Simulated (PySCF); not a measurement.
# CH8GeN2OSi: a tour of settings

Aim: see how CH8GeN2OSi (`O=CN[SiH2][NH][GeH3]`) answers to the choice of functional, basis, grid and SCF options, and what happens with inputs that are wrong on purpose.

Computed with PySCF 2.14.0, with density-fitted response routines of our own, on a single molecule in the gas phase. Atoms are numbered from 0 throughout.

## 1. The starting structure

14 atoms, charge 0, multiplicity 1; geometry from: GFN2-xTB.

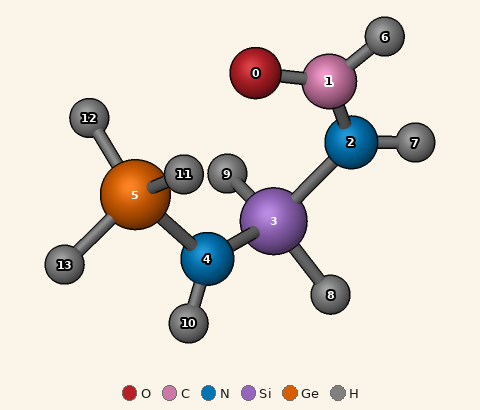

The starting geometry (oxygen red, carbon pink, nitrogen blue, silicon purple, germanium orange, hydrogen grey), atoms numbered; sticks join atoms by distance.

## 2. Nuclear shieldings: PBE0/pcSseg-1

Job settings and geometry (Å):

```
{"job": {"kind": "nmr", "xc": "PBE0", "basis": "pcSseg-1"}, "charge": 0, "multiplicity": 1}
O      0.698365     0.289140    -1.275707
C      1.692520     0.280654    -0.584638
N      1.747660    -0.166448     0.669245
Si     0.333792    -0.821614     1.510727
N     -1.038985     0.113489     1.122991
Ge    -1.767405     0.507539    -0.538655
H      2.655015     0.659975    -0.980155
H      2.636925    -0.106447     1.135963
H      0.659573    -0.628976     2.923453
H      0.283066    -2.230425     1.103034
H     -1.708369     0.212746     1.868663
H     -1.261463     1.812423    -1.050234
H     -1.702894    -0.639828    -1.482370
H     -3.228480     0.717300    -0.164459
```

Method: GIAO PBE0/pcSseg-1 NMR shielding, non-relativistic, gas phase.

Started as:

```console
OMP_NUM_THREADS=1 python probes_run.py task.json out
```

One launch serves the whole session: the jobs run in the order shown.

What it wrote:

```text
coarse grid: 54208 points
cycle   1  E = -2593.1228334033  dE =  1.396e-01  |g| = 1.201e+00  |ddm| = 3.487e+00
cycle   2  E = -2592.6364921545  dE =  4.863e-01  |g| = 1.932e+00  |ddm| = 2.193e+00
cycle   3  E = -2593.2701692279  dE = -6.337e-01  |g| = 4.547e-01  |ddm| = 1.790e+00
cycle   4  E = -2593.3049503796  dE = -3.478e-02  |g| = 1.019e-01  |ddm| = 3.248e-01
cycle   5  E = -2593.3063913330  dE = -1.441e-03  |g| = 3.915e-02  |ddm| = 8.920e-02
cycle   6  E = -2593.3066965832  dE = -3.053e-04  |g| = 7.810e-03  |ddm| = 3.438e-02
cycle   7  E = -2593.3067050247  dE = -8.442e-06  |g| = 2.406e-03  |ddm| = 6.392e-03
final grid: 112344 points
cycle   8  E = -2593.3067115827  dE =  1.749e-06  |g| = 3.778e-03  |ddm| = 4.760e-03
cycle   9  E = -2593.3067057593  dE =  5.823e-06  |g| = 6.517e-03  |ddm| = 7.165e-03
cycle  10  E = -2593.3067145051  dE = -8.746e-06  |g| = 7.388e-04  |ddm| = 4.660e-03
cycle  11  E = -2593.3067146023  dE = -9.727e-08  |g| = 7.370e-05  |ddm| = 4.671e-04
cycle  12  E = -2593.3067146035  dE = -1.146e-09  |g| = 1.569e-05  |ddm| = 7.560e-05
cycle  13  E = -2593.3067146035  dE = -3.911e-11  |g| = 5.902e-06  |ddm| = 1.437e-05
converged SCF energy = -2593.3067146035

GIAO shielding tensors (ppm)
atom      isotropic    diamagn.    paramagn.     s11        s22        s33       span
  0 O      -89.267     404.290    -493.556   -361.363   -194.031    287.594    648.957
  1 C       18.364     245.928    -227.564    -69.737     26.785     98.044    167.781
  2 N      129.794     331.105    -201.312     19.887    167.710    201.784    181.897
  3 Si     385.000     881.003    -496.003    350.320    368.641    436.040     85.720
  4 N      264.594     325.079     -60.485    232.215    258.964    302.604     70.388
  5 Ge    1478.374    2753.959   -1275.585   1324.458   1479.794   1630.870    306.412
  6 H       23.356      27.144      -3.788     19.298     23.240     27.530      8.232
  7 H       27.141      31.864      -4.723     23.460     25.923     32.040      8.579
  8 H       26.808      29.494      -2.687     22.993     24.703     32.727      9.734
  9 H       26.152      29.777      -3.625     22.394     24.549     31.512      9.118
 10 H       31.876      31.587       0.288     21.840     28.719     45.067     23.227
 11 H       26.922      29.326      -2.404     20.105     22.913     37.747     17.642
 12 H       26.729      29.255      -2.526     20.663     22.353     37.171     16.508
 13 H       27.304      28.407      -1.103     20.174     23.075     38.662     18.489
```

Run time: 32 s. Hardware: 1 thread of Intel Xeon Platinum 8375C at 2.90GHz, shared host; peak memory 0.87 GiB.

The references, computed at this level on geometries of the same kind, shield at (ppm): ¹H TMS 31.72, ¹³C TMS 186.9, ²⁹Si TMS 349.2, ¹⁵N NH3 267.7, ¹⁷O H2O 336.1, ⁷³Ge GeMe4 1331. Their shielding less the atom's gives the shift. The references are single molecules in the gas phase, so shifts against H2O, NH3, PH3, H3PO4 or CFCl3 are not on the usual liquid scales and can be off by tens of ppm. Atoms listed in one row are averaged.

```
        atoms                              environment  σ (ppm)  δ (ppm)
           C1                    amide carbonyl carbon     18.4    168.6
           H6     hydrogen on an amide carbonyl carbon    23.36     8.36
       H8, H9      hydrogen on a silicon bonded to 2 N    26.48     5.24
H11, H12, H13      hydrogen on a germanium bonded to N    26.98     4.73
           H7       hydrogen on an amide-type nitrogen    27.14     4.58
          H10  hydrogen on a nitrogen bonded to Ge, Si    31.88    -0.16
           O0               amide-type carbonyl oxygen    -89.3    425.3
           N2                      amide-type nitrogen    129.8    137.9
           N4             nitrogen bonded to Ge, Si, H    264.6      3.1
          Si3               silicon bonded to 2 N, 2 H    385.0    -35.8
          Ge5               germanium bonded to N, 3 H     1478     -147
```

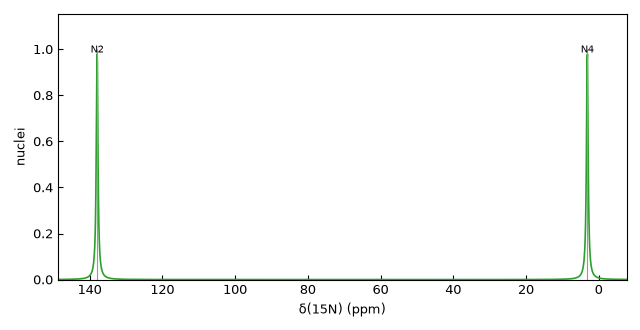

¹⁵N lines at the computed shifts, without couplings. Lines are broadened to a width of 0.54 ppm (Lorentzian).

The run also stored atomic charges by several schemes (e):

```
atoms  Mulliken    IAO  Hirshfeld  ESP fit
   O0     -0.48  -0.48      -0.22    -0.49
   C1      0.43   0.32       0.15     0.56
   N2     -0.61  -0.61      -0.19    -0.61
  Si3      0.88   1.01       0.40     0.62
   N4     -0.88  -0.91      -0.34    -0.68
  Ge5      0.51   0.65       0.33     0.35
```

Mulliken charges:

O0 -0.48; C1 0.43; N2 -0.61; Si3 0.88; N4 -0.88; Ge5 0.51; H6 0.08; H7 0.21; H8 -0.13; H9 -0.11; H10 0.22; H11 -0.03; H12 -0.02; H13 -0.07

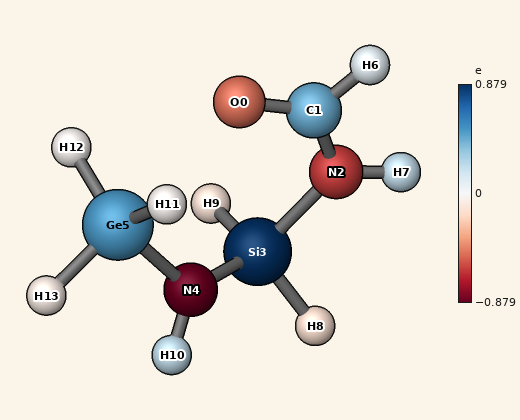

Mulliken charges, as colours on the atoms.

Mayer bond orders: O0–C1 1.79, C1–N2 1.24, N2–Si3 0.78, Si3–N4 1.09, N4–Ge5 0.76.

The fields below are evaluated on a grid from the run's orbitals.

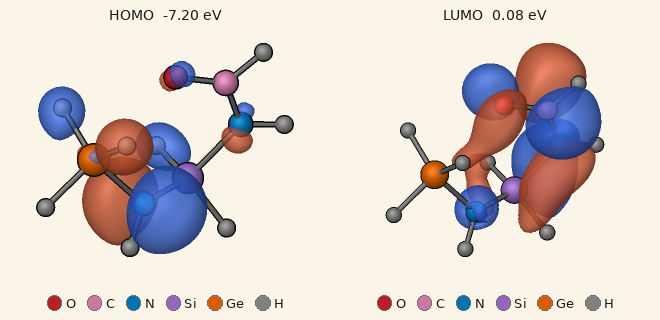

Frontier orbitals at PBE0/pcSseg-1; each surface holds 70 % of the orbital's density, blue and red mark the sign.

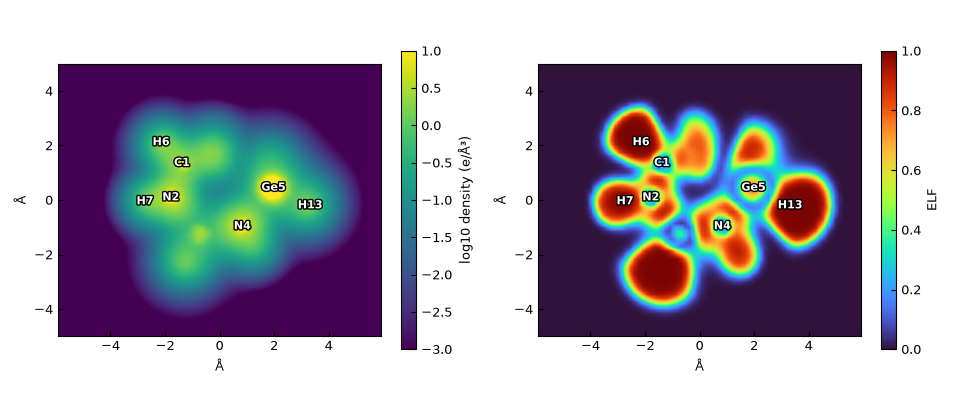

Density (left) and ELF (right) in a plane through or near 7 of the atoms.

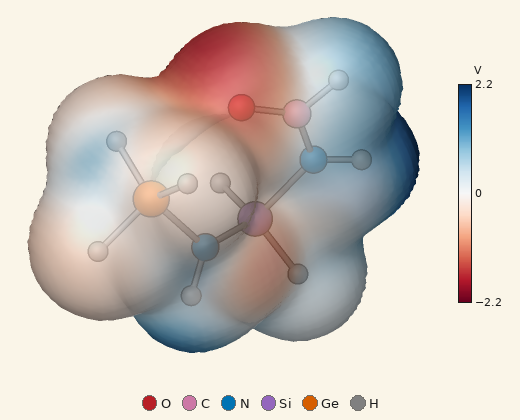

The potential that a unit positive charge feels on the 0.002 e/bohr³ surface, from -1.59 V near O0 to 2.20 V near H7.

## 3. Excited states and response: PBE0/def2-SVPD

Same as in step 2 but for these lines:

```diff
@@ -1,2 +1,2 @@
-{"job": {"kind": "nmr", "xc": "PBE0", "basis": "pcSseg-1"}, "charge": 0, "multiplicity": 1}
+{"job": {"kind": "uv", "xc": "PBE0", "basis": "def2-SVPD", "nstates": 6, "ntriplets": 2}, "charge": 0, "multiplicity": 1}
 O      0.698365     0.289140    -1.275707
```

Method: TDDFT PBE0/def2-SVPD, vertical, gas phase, core orbitals frozen in the response.

What it wrote:

```text
coarse grid: 54208 points
cycle   1  E = -2592.9019584643  dE =  1.691e-01  |g| = 9.071e-01  |ddm| = 4.814e+00
cycle   2  E = -2592.4081009785  dE =  4.939e-01  |g| = 1.788e+00  |ddm| = 2.789e+00
cycle   3  E = -2593.0434040664  dE = -6.353e-01  |g| = 2.784e-01  |ddm| = 2.114e+00
cycle   4  E = -2593.0565288265  dE = -1.312e-02  |g| = 8.481e-02  |ddm| = 3.092e-01
cycle   5  E = -2593.0578558213  dE = -1.327e-03  |g| = 2.858e-02  |ddm| = 1.261e-01
cycle   6  E = -2593.0580112941  dE = -1.555e-04  |g| = 4.802e-03  |ddm| = 3.673e-02
cycle   7  E = -2593.0580148372  dE = -3.543e-06  |g| = 1.993e-03  |ddm| = 6.834e-03
final grid: 112344 points
cycle   8  E = -2593.0580058963  dE =  1.234e-06  |g| = 3.179e-03  |ddm| = 1.014e-02
cycle   9  E = -2593.0580015341  dE =  4.362e-06  |g| = 5.512e-03  |ddm| = 7.979e-03
cycle  10  E = -2593.0580080307  dE = -6.497e-06  |g| = 6.286e-04  |ddm| = 5.059e-03
cycle  11  E = -2593.0580081055  dE = -7.478e-08  |g| = 5.281e-05  |ddm| = 5.308e-04
cycle  12  E = -2593.0580081061  dE = -6.257e-10  |g| = 1.315e-05  |ddm| = 8.874e-05
converged SCF energy = -2593.0580081061

Static polarisability (au): isotropic 85.211, principal 69.840 86.273 99.520

Singlet excitations
state   eV       nm        f      main configurations
  1   5.6819    218.2   0.00239   H-1->L 0.59, H->L 0.20
  2   5.9175    209.5   0.00390   H->L 0.73, H-1->L 0.13
  3   6.3448    195.4   0.00130   H->L+1 0.62, H->L+2 0.28
  4   6.4826    191.3   0.01515   H->L+2 0.62, H->L+1 0.29
  5   6.8208    181.8   0.02918   H-2->L 0.52, H-1->L+1 0.23, H-1->L 0.11
  6   7.0604    175.6   0.01559   H-1->L+1 0.50, H-2->L+1 0.24, H-1->L+2 0.10

Triplet excitations (Tamm-Dancoff, eV): 5.2143 5.3992
```

It took 37 s on 1 thread of Intel Xeon Platinum 8375C at 2.90GHz, shared host; peak memory 0.86 GiB.

The orbitals next to the gap, with their largest atomic shares:

```
orbital     eV                        atoms
 HOMO−3  -8.90  Ge5 26 %, H13 21 %, O0 20 %
 HOMO−2  -8.19     N2 34 %, O0 31 %, C1 9 %
 HOMO−1  -7.84  O0 45 %, Ge5 13 %, H13 10 %
   HOMO  -7.25   N4 56 %, Ge5 11 %, Si3 9 %
   LUMO  -0.15    C1 28 %, O0 19 %, N2 14 %
 LUMO+1   0.23   Si3 23 %, H7 17 %, C1 11 %
 LUMO+2   0.41  Si3 16 %, Ge5 13 %, C1 10 %
```

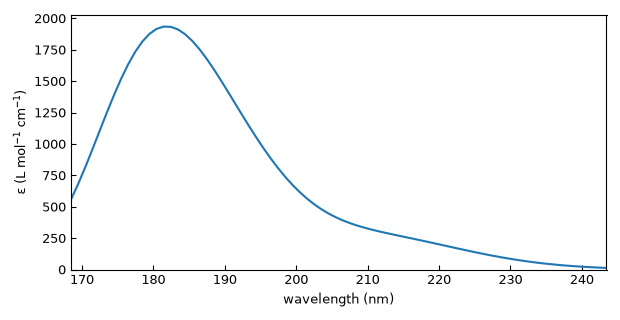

Absorption spectrum: each of the 6 states is a Gaussian band of 0.4 eV half-width at 1/e. Beyond the last state computed it falls off for lack of states.

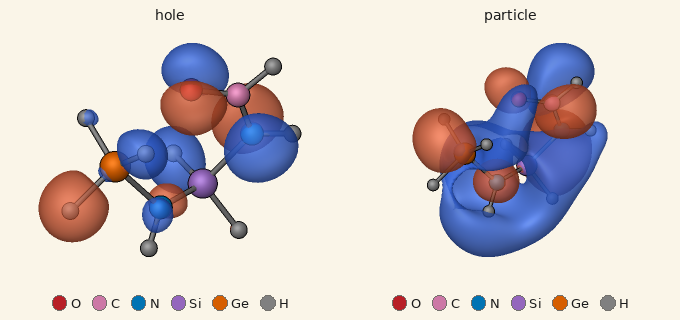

Leading natural transition orbitals of singlet state 5: the electron leaves the hole (left) for the particle orbital (right).

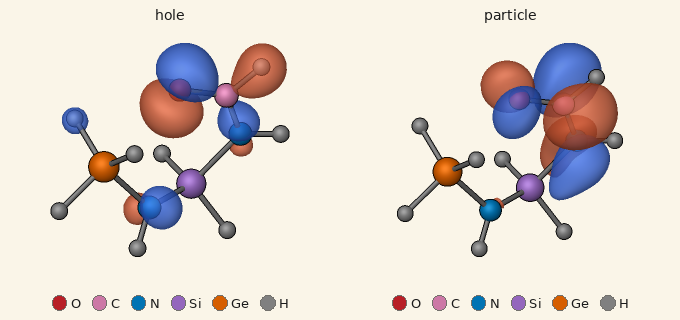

Leading natural transition orbitals of singlet state 1: the electron leaves the hole (left) for the particle orbital (right).

Further results of this job:

```
           property  computed
  dipole moment (D)      3.49
polarisability (Å³)     12.63
 HOMO–LUMO gap (eV)      7.11
      −ε(HOMO) (eV)      7.25
```

(Continued in part 2 of 2.)
